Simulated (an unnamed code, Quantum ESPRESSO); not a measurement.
# H on fcc sites of Ni(111): the work function of the upper face at a withheld member of a series

How the rows were computed: Quantum ESPRESSO 7.5, PBE, GBRV ultrasoft. Slabs of 3 layers, covered on the upper face; adsorbates and the top layer relax in a periodic cell, the rest is held (the clean slab relaxes both outer layers); a run under open boundaries (ESM, bc1) gives both vacuum levels. Cells of one to 6 surface sites carry the coverages, on meshes of like density; cold smearing of 0.02 Ry. The slabs take the lattice constants of the bulk relaxed by the same program. The series steps the coverage.

| coverage | work function of the upper face (eV) |
| --- | --- |
| 0 ML | 5.0016 |
| 0.1667 ML | 5.0467 |
| 0.25 ML | 5.0177 |
| 0.3333 ML | 5.0907 |
| 0.6667 ML | 5.0901 |
| 0.75 ML | 5.0834 |
| 1 ML | 5.0988 |

To predict: What is the work function of the upper face at 0.5 ML?

**Worked estimate.** The rows at 0.3333 ML and 0.6667 ML give a slope of (5.0901 − (5.0907))/(0.6667 − (0.3333)) = −0.0018, so a straight line gives 5.0904 eV. A parabola through these and the row at 0.25 ML gives 5.1490 eV.

**Check.** 5.0629 eV. The line misses by +0.0275 and the parabola by +0.0861 eV. The line does better here.

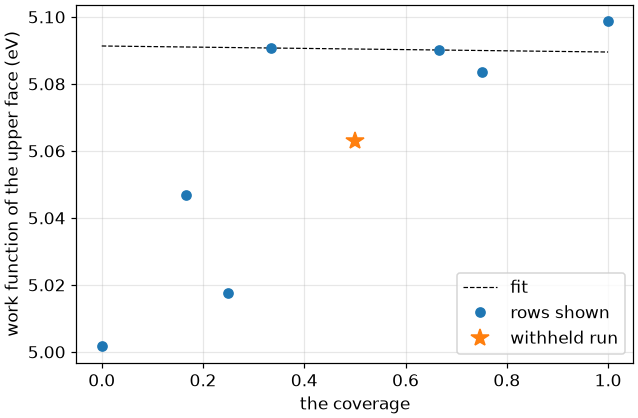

The rows shown, the fit and the withheld run.

Caveats: Thin slabs, one site and one ordered pattern a coverage; no reconstruction or subsurface sites; meshes differ a little between cells.

Wall times in the study that this comes from, which may hold more runs than are used here (Quantum ESPRESSO's pw.x, PBE, spin-polarised, 3 to 19 atoms, k-mesh 4×5×1 to 10×10×1, cutoff 40 Ry), all on 16 MPI ranks of Arm Neoverse V2, shared host:

| run | runs | wall time |
| --- | --- | --- |
| relaxation of atoms | 8 | 39 s to 89 min each |
| SCF | 8 | 19 s to 23 min each |
